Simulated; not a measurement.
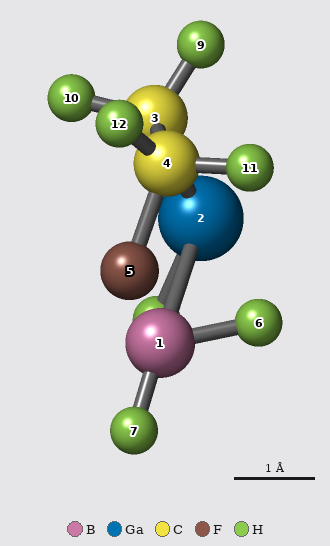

Figure 1. The starting structure (ball-and-stick view, seen at an oblique angle; atoms are numbered from 1 in the order of the input). Sticks mark near contacts. Bond lengths as drawn: B–Ga 2.15 Å, B–H 1.19 to 1.26 Å, C–C 1.50 Å, C–F 1.43 Å, C–Ga 2.01 Å, C–H 1.09 Å and Ga–H 1.55 Å.

C2H7BFGa: molecular dynamics (part 1 of 3)

- system: C2H7BFGa
- method: RKS BHLYP-D4/def2-SVP

It belongs to a series of runs on one base structure; here: dynamics from the highest image of the converged band. Figures and captions count atoms from 1; the log counts them from 0 in places.

Input
```yaml
crystal:
  periodic: [false, false, false]
  atoms:
    - { symbol: B, position_ang: [-1.357494, -0.790914, -0.273429] }
    - { symbol: Ga, position_ang: [-0.587699, -0.177071, 1.63229] }
    - { symbol: C, position_ang: [1.097869, 0.282145, 0.628654] }
    - { symbol: C, position_ang: [0.85971, 0.632397, -0.808863] }
    - { symbol: F, position_ang: [-0.057192, -0.288621, -1.398466] }
    - { symbol: H, position_ang: [-1.735232, 0.35831, 0.084407] }
    - { symbol: H, position_ang: [-2.063486, -1.403556, -1.012502] }
    - { symbol: H, position_ang: [-1.569799, -1.378516, 1.723851] }
    - { symbol: H, position_ang: [1.59673, 1.127318, 1.106653] }
    - { symbol: H, position_ang: [1.754383, -0.587526, 0.723144] }
    - { symbol: H, position_ang: [0.395208, 1.611879, -0.929246] }
    - { symbol: H, position_ang: [1.744101, 0.559056, -1.442592] }
basis:
  gaussian: { orbitals: def2-SVP }
hamiltonian:
  xc: { name: BHLYP }
  dispersion: d4
md:
  timestep: 0.5
  n_steps: 148
  ensemble: nve
  temperature: 300.0
  initial_velocities: maxwell_boltzmann
  seed: 11100
```

Command:
```bash
dft run input.yaml --threads 2 --pin off --max-ram 3072MiB --backend cpu --events-out ev --progress --plain --runs-dir out
```

Log
```
Engine: dft, x86_64-unknown-linux-gnu
Functional definition: BHLYP
  parameter a = 0.5
  exchange = (1 - a)*b88_x + a*exact_x
  correlation = lyp_c
1357 factors; integrals over basis functions are off by at most 3.6e-4 eV
mean field evaluation 1: about -57936.8335 eV, gradient 3.7e1 eV
mean field evaluation 2: about -57936.5514 eV, gradient 3.8e1 eV
mean field evaluation 4: about -57940.6021 eV, gradient 2.5e0 eV
mean field evaluation 8: about -57940.6864 eV, gradient 2.3e-1 eV
mean field evaluation 16: about -57940.6866 eV, gradient 3.2e-4 eV
mean field -57940.68655787 eV, -2129.2809573940 hartree, gradient 1.9e-5 eV, S^2 0.000000; 0 other end points of the search recorded, 0 dependent functions left out
the calculation of the forces begins
reference -57940.68673743 eV, -2129.2809639924 hartree; 32, 32 occupied and 91, 91 virtual orbitals, 1357 factors
md step     0: t =     0.00 fs  T =   300.0 K  F+E_penalty+E_count = -57941.01488193 eV  E_kin = 0.387780 eV  conserved = -57940.62710194 eV  (30 SCF iters)
these checks for a lower state are left out or cut short: starts, cluster_reference, orbital_swaps, neighbouring_geometries, increment
1357 factors; integrals over basis functions are off by at most 3.6e-4 eV
mean field -57940.68033392 eV, -2129.2807286678 hartree, gradient 1.3e-5 eV, S^2 0.000000; 0 other end points of the search recorded, 0 dependent functions left out
the calculation of the forces begins
reference -57940.68051349 eV, -2129.2807352668 hartree; 32, 32 occupied and 91, 91 virtual orbitals, 1357 factors
md step     1: t =     0.50 fs  T =   295.2 K  F+E_penalty+E_count = -57941.00856610 eV  E_kin = 0.381597 eV  conserved = -57940.62696912 eV  (36 SCF iters, 3 dispersion substeps)
[... from here on the SCF iterations and repeated set-up lines of each step are left out, up to the last step ...]
md step     2: t =     1.00 fs  T =   282.1 K  F+E_penalty+E_count = -57940.99136695 eV  E_kin = 0.364653 eV  conserved = -57940.62671383 eV  (35 SCF iters, 3 dispersion substeps)
md step     3: t =     1.50 fs  T =   263.6 K  F+E_penalty+E_count = -57940.96718607 eV  E_kin = 0.340765 eV  conserved = -57940.62642104 eV  (35 SCF iters, 3 dispersion substeps)
md step     4: t =     2.00 fs  T =   243.3 K  F+E_penalty+E_count = -57940.94061046 eV  E_kin = 0.314452 eV  conserved = -57940.62615874 eV  (36 SCF iters, 3 dispersion substeps)
md step     5: t =     2.50 fs  T =   224.2 K  F+E_penalty+E_count = -57940.91580388 eV  E_kin = 0.289832 eV  conserved = -57940.62597235 eV  (36 SCF iters, 3 dispersion substeps)
md step     6: t =     3.00 fs  T =   208.8 K  F+E_penalty+E_count = -57940.89574908 eV  E_kin = 0.269862 eV  conserved = -57940.62588664 eV  (36 SCF iters, 3 dispersion substeps)
md step     7: t =     3.50 fs  T =   198.0 K  F+E_penalty+E_count = -57940.88182504 eV  E_kin = 0.255915 eV  conserved = -57940.62590967 eV  (36 SCF iters, 3 dispersion substeps)
md step     8: t =     4.00 fs  T =   191.6 K  F+E_penalty+E_count = -57940.87367621 eV  E_kin = 0.247644 eV  conserved = -57940.62603197 eV  (36 SCF iters, 3 dispersion substeps)
md step     9: t =     4.50 fs  T =   188.1 K  F+E_penalty+E_count = -57940.86938257 eV  E_kin = 0.243160 eV  conserved = -57940.62622280 eV  (35 SCF iters, 3 dispersion substeps)
md step    10: t =     5.00 fs  T =   185.3 K  F+E_penalty+E_count = -57940.86598682 eV  E_kin = 0.239562 eV  conserved = -57940.62642514 eV  (35 SCF iters, 3 dispersion substeps)
md step    11: t =     5.50 fs  T =   180.9 K  F+E_penalty+E_count = -57940.86043079 eV  E_kin = 0.233872 eV  conserved = -57940.62655832 eV  (35 SCF iters, 3 dispersion substeps)
md step    12: t =     6.00 fs  T =   173.5 K  F+E_penalty+E_count = -57940.85082345 eV  E_kin = 0.224284 eV  conserved = -57940.62653948 eV  (35 SCF iters, 3 dispersion substeps)
md step    13: t =     6.50 fs  T =   163.5 K  F+E_penalty+E_count = -57940.83768204 eV  E_kin = 0.211354 eV  conserved = -57940.62632761 eV  (35 SCF iters, 3 dispersion substeps)
md step    14: t =     7.00 fs  T =   153.6 K  F+E_penalty+E_count = -57940.82447299 eV  E_kin = 0.198500 eV  conserved = -57940.62597339 eV  (35 SCF iters, 3 dispersion substeps)
md step    15: t =     7.50 fs  T =   147.9 K  F+E_penalty+E_count = -57940.81675603 eV  E_kin = 0.191130 eV  conserved = -57940.62562582 eV  (27 SCF iters, 3 dispersion substeps)
md step    16: t =     8.00 fs  T =   150.4 K  F+E_penalty+E_count = -57940.81988733 eV  E_kin = 0.194425 eV  conserved = -57940.62546232 eV  (27 SCF iters, 3 dispersion substeps)
md step    17: t =     8.50 fs  T =   163.1 K  F+E_penalty+E_count = -57940.83636498 eV  E_kin = 0.210794 eV  conserved = -57940.62557054 eV  (31 SCF iters, 3 dispersion substeps)
md step    18: t =     9.00 fs  T =   184.6 K  F+E_penalty+E_count = -57940.86453455 eV  E_kin = 0.238652 eV  conserved = -57940.62588263 eV  (35 SCF iters, 3 dispersion substeps)
md step    19: t =     9.50 fs  T =   211.5 K  F+E_penalty+E_count = -57940.89958935 eV  E_kin = 0.273363 eV  conserved = -57940.62622595 eV  (35 SCF iters, 3 dispersion substeps)
md step    20: t =    10.00 fs  T =   239.6 K  F+E_penalty+E_count = -57940.93614087 eV  E_kin = 0.309700 eV  conserved = -57940.62644075 eV  (34 SCF iters, 3 dispersion substeps)
md step    21: t =    10.50 fs  T =   266.3 K  F+E_penalty+E_count = -57940.97067666 eV  E_kin = 0.344219 eV  conserved = -57940.62645778 eV  (35 SCF iters, 3 dispersion substeps)
md step    22: t =    11.00 fs  T =   291.2 K  F+E_penalty+E_count = -57941.00271184 eV  E_kin = 0.376413 eV  conserved = -57940.62629872 eV  (34 SCF iters, 3 dispersion substeps)
md step    23: t =    11.50 fs  T =   316.0 K  F+E_penalty+E_count = -57941.03455523 eV  E_kin = 0.408523 eV  conserved = -57940.62603179 eV  (34 SCF iters, 3 dispersion substeps)
md step    24: t =    12.00 fs  T =   343.9 K  F+E_penalty+E_count = -57941.07031377 eV  E_kin = 0.444585 eV  conserved = -57940.62572844 eV  (35 SCF iters, 3 dispersion substeps)
md step    25: t =    12.50 fs  T =   378.6 K  F+E_penalty+E_count = -57941.11478755 eV  E_kin = 0.489345 eV  conserved = -57940.62544206 eV  (35 SCF iters, 3 dispersion substeps)
md step    26: t =    13.00 fs  T =   423.5 K  F+E_penalty+E_count = -57941.17260258 eV  E_kin = 0.547393 eV  conserved = -57940.62520934 eV  (34 SCF iters, 3 dispersion substeps)
md step    27: t =    13.50 fs  T =   481.6 K  F+E_penalty+E_count = -57941.24762306 eV  E_kin = 0.622566 eV  conserved = -57940.62505685 eV  (34 SCF iters, 3 dispersion substeps)
md step    28: t =    14.00 fs  T =   555.1 K  F+E_penalty+E_count = -57941.34254890 eV  E_kin = 0.717540 eV  conserved = -57940.62500892 eV  (33 SCF iters, 3 dispersion substeps)
md step    29: t =    14.50 fs  T =   644.8 K  F+E_penalty+E_count = -57941.45857324 eV  E_kin = 0.833473 eV  conserved = -57940.62510040 eV  (35 SCF iters, 3 dispersion substeps)
md step    30: t =    15.00 fs  T =   750.1 K  F+E_penalty+E_count = -57941.59495656 eV  E_kin = 0.969573 eV  conserved = -57940.62538348 eV  (34 SCF iters, 3 dispersion substeps)
md step    31: t =    15.50 fs  T =   868.3 K  F+E_penalty+E_count = -57941.74833757 eV  E_kin = 1.122394 eV  conserved = -57940.62594349 eV  (34 SCF iters, 3 dispersion substeps)
md step    32: t =    16.00 fs  T =   993.2 K  F+E_penalty+E_count = -57941.91073505 eV  E_kin = 1.283824 eV  conserved = -57940.62691085 eV  (34 SCF iters, 3 dispersion substeps)
md step    33: t =    16.50 fs  T =  1115.9 K  F+E_penalty+E_count = -57942.07071427 eV  E_kin = 1.442445 eV  conserved = -57940.62826937 eV  (35 SCF iters, 5 dispersion substeps)
md step    34: t =    17.00 fs  T =  1225.6 K  F+E_penalty+E_count = -57942.21438651 eV  E_kin = 1.584231 eV  conserved = -57940.63015544 eV  (34 SCF iters, 5 dispersion substeps)
md step    35: t =    17.50 fs  T =  1303.7 K  F+E_penalty+E_count = -57942.31733555 eV  E_kin = 1.685171 eV  conserved = -57940.63216419 eV  (34 SCF iters, 5 dispersion substeps)
md step    36: t =    18.00 fs  T =  1333.4 K  F+E_penalty+E_count = -57942.35684739 eV  E_kin = 1.723607 eV  conserved = -57940.63324066 eV  (30 SCF iters, 5 dispersion substeps)
md step    37: t =    18.50 fs  T =  1310.4 K  F+E_penalty+E_count = -57942.32562540 eV  E_kin = 1.693863 eV  conserved = -57940.63176204 eV  (32 SCF iters, 5 dispersion substeps)
md step    38: t =    19.00 fs  T =  1257.5 K  F+E_penalty+E_count = -57942.25254142 eV  E_kin = 1.625449 eV  conserved = -57940.62709208 eV  (32 SCF iters, 5 dispersion substeps)
md step    39: t =    19.50 fs  T =  1226.5 K  F+E_penalty+E_count = -57942.20741016 eV  E_kin = 1.585425 eV  conserved = -57940.62198491 eV  (32 SCF iters, 5 dispersion substeps)
md step    40: t =    20.00 fs  T =  1268.3 K  F+E_penalty+E_count = -57942.26078626 eV  E_kin = 1.639368 eV  conserved = -57940.62141831 eV  (32 SCF iters, 5 dispersion substeps)
md step    41: t =    20.50 fs  T =  1386.8 K  F+E_penalty+E_count = -57942.41902672 eV  E_kin = 1.792549 eV  conserved = -57940.62647739 eV  (31 SCF iters, 5 dispersion substeps)
md step    42: t =    21.00 fs  T =  1530.8 K  F+E_penalty+E_count = -57942.61134970 eV  E_kin = 1.978726 eV  conserved = -57940.63262373 eV  (32 SCF iters, 5 dispersion substeps)
md step    43: t =    21.50 fs  T =  1635.1 K  F+E_penalty+E_count = -57942.74911681 eV  E_kin = 2.113506 eV  conserved = -57940.63561081 eV  (32 SCF iters, 5 dispersion substeps)
md step    44: t =    22.00 fs  T =  1663.0 K  F+E_penalty+E_count = -57942.78462106 eV  E_kin = 2.149566 eV  conserved = -57940.63505482 eV  (32 SCF iters, 5 dispersion substeps)
md step    45: t =    22.50 fs  T =  1615.0 K  F+E_penalty+E_count = -57942.72020642 eV  E_kin = 2.087517 eV  conserved = -57940.63268985 eV  (32 SCF iters, 5 dispersion substeps)
md step    46: t =    23.00 fs  T =  1513.5 K  F+E_penalty+E_count = -57942.58645418 eV  E_kin = 1.956344 eV  conserved = -57940.63011047 eV  (32 SCF iters, 5 dispersion substeps)
md step    47: t =    23.50 fs  T =  1387.0 K  F+E_penalty+E_count = -57942.42100471 eV  E_kin = 1.792858 eV  conserved = -57940.62814703 eV  (32 SCF iters, 5 dispersion substeps)
md step    48: t =    24.00 fs  T =  1256.7 K  F+E_penalty+E_count = -57942.25129098 eV  E_kin = 1.624442 eV  conserved = -57940.62684886 eV  (32 SCF iters, 5 dispersion substeps)
md step    49: t =    24.50 fs  T =  1135.1 K  F+E_penalty+E_count = -57942.09330882 eV  E_kin = 1.467189 eV  conserved = -57940.62611969 eV  (32 SCF iters, 5 dispersion substeps)
md step    50: t =    25.00 fs  T =  1028.0 K  F+E_penalty+E_count = -57941.95462884 eV  E_kin = 1.328846 eV  conserved = -57940.62578297 eV  (33 SCF iters, 5 dispersion substeps)
md step    51: t =    25.50 fs  T =   940.8 K  F+E_penalty+E_count = -57941.84180207 eV  E_kin = 1.216069 eV  conserved = -57940.62573342 eV  (33 SCF iters, 5 dispersion substeps)
md step    52: t =    26.00 fs  T =   874.8 K  F+E_penalty+E_count = -57941.75650717 eV  E_kin = 1.130703 eV  conserved = -57940.62580384 eV  (33 SCF iters, 5 dispersion substeps)
md step    53: t =    26.50 fs  T =   829.4 K  F+E_penalty+E_count = -57941.69794734 eV  E_kin = 1.072092 eV  conserved = -57940.62585498 eV  (32 SCF iters, 5 dispersion substeps)
md step    54: t =    27.00 fs  T =   804.4 K  F+E_penalty+E_count = -57941.66559893 eV  E_kin = 1.039819 eV  conserved = -57940.62577997 eV  (33 SCF iters, 5 dispersion substeps)
md step    55: t =    27.50 fs  T =   801.0 K  F+E_penalty+E_count = -57941.66095157 eV  E_kin = 1.035420 eV  conserved = -57940.62553126 eV  (29 SCF iters, 5 dispersion substeps)
md step    56: t =    28.00 fs  T =   822.4 K  F+E_penalty+E_count = -57941.68816885 eV  E_kin = 1.063005 eV  conserved = -57940.62516404 eV  (32 SCF iters, 5 dispersion substeps)
md step    57: t =    28.50 fs  T =   872.9 K  F+E_penalty+E_count = -57941.75311622 eV  E_kin = 1.128259 eV  conserved = -57940.62485710 eV  (33 SCF iters, 5 dispersion substeps)
md step    58: t =    29.00 fs  T =   955.9 K  F+E_penalty+E_count = -57941.86043287 eV  E_kin = 1.235565 eV  conserved = -57940.62486785 eV  (33 SCF iters, 5 dispersion substeps)
md step    59: t =    29.50 fs  T =  1070.3 K  F+E_penalty+E_count = -57942.00893169 eV  E_kin = 1.383503 eV  conserved = -57940.62542856 eV  (33 SCF iters, 5 dispersion substeps)
md step    60: t =    30.00 fs  T =  1208.5 K  F+E_penalty+E_count = -57942.18868502 eV  E_kin = 1.562069 eV  conserved = -57940.62661553 eV  (32 SCF iters, 5 dispersion substeps)
md step    61: t =    30.50 fs  T =  1360.8 K  F+E_penalty+E_count = -57942.38740532 eV  E_kin = 1.758940 eV  conserved = -57940.62846573 eV  (33 SCF iters, 5 dispersion substeps)
md step    62: t =    31.00 fs  T =  1507.5 K  F+E_penalty+E_count = -57942.57970177 eV  E_kin = 1.948570 eV  conserved = -57940.63113209 eV  (32 SCF iters, 5 dispersion substeps)
md step    63: t =    31.50 fs  T =  1617.7 K  F+E_penalty+E_count = -57942.72552841 eV  E_kin = 2.090989 eV  conserved = -57940.63453891 eV  (32 SCF iters, 5 dispersion substeps)
md step    64: t =    32.00 fs  T =  1656.2 K  F+E_penalty+E_count = -57942.77883541 eV  E_kin = 2.140832 eV  conserved = -57940.63800370 eV  (32 SCF iters, 5 dispersion substeps)
md step    65: t =    32.50 fs  T =  1592.9 K  F+E_penalty+E_count = -57942.69847361 eV  E_kin = 2.058945 eV  conserved = -57940.63952872 eV  (32 SCF iters, 5 dispersion substeps)
md step    66: t =    33.00 fs  T =  1425.2 K  F+E_penalty+E_count = -57942.47812038 eV  E_kin = 1.842197 eV  conserved = -57940.63592367 eV  (32 SCF iters, 5 dispersion substeps)
md step    67: t =    33.50 fs  T =  1209.3 K  F+E_penalty+E_count = -57942.18931580 eV  E_kin = 1.563148 eV  conserved = -57940.62616810 eV  (32 SCF iters, 5 dispersion substeps)
md step    68: t =    34.00 fs  T =  1059.1 K  F+E_penalty+E_count = -57941.98572844 eV  E_kin = 1.368993 eV  conserved = -57940.61673545 eV  (32 SCF iters, 5 dispersion substeps)
md step    69: t =    34.50 fs  T =  1073.5 K  F+E_penalty+E_count = -57942.00501878 eV  E_kin = 1.387542 eV  conserved = -57940.61747642 eV  (32 SCF iters, 5 dispersion substeps)
md step    70: t =    35.00 fs  T =  1245.1 K  F+E_penalty+E_count = -57942.23681664 eV  E_kin = 1.609413 eV  conserved = -57940.62740336 eV  (32 SCF iters, 5 dispersion substeps)
md step    71: t =    35.50 fs  T =  1469.5 K  F+E_penalty+E_count = -57942.53569738 eV  E_kin = 1.899416 eV  conserved = -57940.63628162 eV  (32 SCF iters, 5 dispersion substeps)
md step    72: t =    36.00 fs  T =  1640.7 K  F+E_penalty+E_count = -57942.75955912 eV  E_kin = 2.120718 eV  conserved = -57940.63884134 eV  (32 SCF iters, 5 dispersion substeps)
md step    73: t =    36.50 fs  T =  1713.7 K  F+E_penalty+E_count = -57942.85206850 eV  E_kin = 2.215191 eV  conserved = -57940.63687715 eV  (29 SCF iters, 5 dispersion substeps)
md step    74: t =    37.00 fs  T =  1696.5 K  F+E_penalty+E_count = -57942.82652211 eV  E_kin = 2.192917 eV  conserved = -57940.63360468 eV  (32 SCF iters, 5 dispersion substeps)
md step    75: t =    37.50 fs  T =  1617.7 K  F+E_penalty+E_count = -57942.72178749 eV  E_kin = 2.091017 eV  conserved = -57940.63077027 eV  (32 SCF iters, 5 dispersion substeps)
md step    76: t =    38.00 fs  T =  1506.2 K  F+E_penalty+E_count = -57942.57564210 eV  E_kin = 1.946900 eV  conserved = -57940.62874237 eV  (32 SCF iters, 5 dispersion substeps)
md step    77: t =    38.50 fs  T =  1385.5 K  F+E_penalty+E_count = -57942.41836434 eV  E_kin = 1.790957 eV  conserved = -57940.62740783 eV  (32 SCF iters, 5 dispersion substeps)
md step    78: t =    39.00 fs  T =  1269.9 K  F+E_penalty+E_count = -57942.26807793 eV  E_kin = 1.641491 eV  conserved = -57940.62658680 eV  (32 SCF iters, 5 dispersion substeps)
md step    79: t =    39.50 fs  T =  1166.4 K  F+E_penalty+E_count = -57942.13367944 eV  E_kin = 1.507732 eV  conserved = -57940.62594742 eV  (32 SCF iters, 5 dispersion substeps)
md step    80: t =    40.00 fs  T =  1082.8 K  F+E_penalty+E_count = -57942.02531752 eV  E_kin = 1.399670 eV  conserved = -57940.62564755 eV  (33 SCF iters, 5 dispersion substeps)
md step    81: t =    40.50 fs  T =  1021.2 K  F+E_penalty+E_count = -57941.94562895 eV  E_kin = 1.320049 eV  conserved = -57940.62557964 eV  (33 SCF iters, 5 dispersion substeps)
md step    82: t =    41.00 fs  T =   982.0 K  F+E_penalty+E_count = -57941.89492707 eV  E_kin = 1.269281 eV  conserved = -57940.62564654 eV  (33 SCF iters, 5 dispersion substeps)
md step    83: t =    41.50 fs  T =   964.8 K  F+E_penalty+E_count = -57941.87280096 eV  E_kin = 1.247081 eV  conserved = -57940.62571961 eV  (33 SCF iters, 5 dispersion substeps)
md step    84: t =    42.00 fs  T =   969.3 K  F+E_penalty+E_count = -57941.87861076 eV  E_kin = 1.252892 eV  conserved = -57940.62571866 eV  (32 SCF iters, 5 dispersion substeps)
md step    85: t =    42.50 fs  T =   995.6 K  F+E_penalty+E_count = -57941.91251851 eV  E_kin = 1.286870 eV  conserved = -57940.62564824 eV  (32 SCF iters, 5 dispersion substeps)
```

Cost: the BHLYP-D4/def2-SVP dynamics run behind this (12 atoms in its input) took 9 min of wall time on 2 threads of AMD EPYC 7R13 (Zen 3), with a peak memory of 0.34 GiB. The host was shared, so the time is rough. The program was a development build.
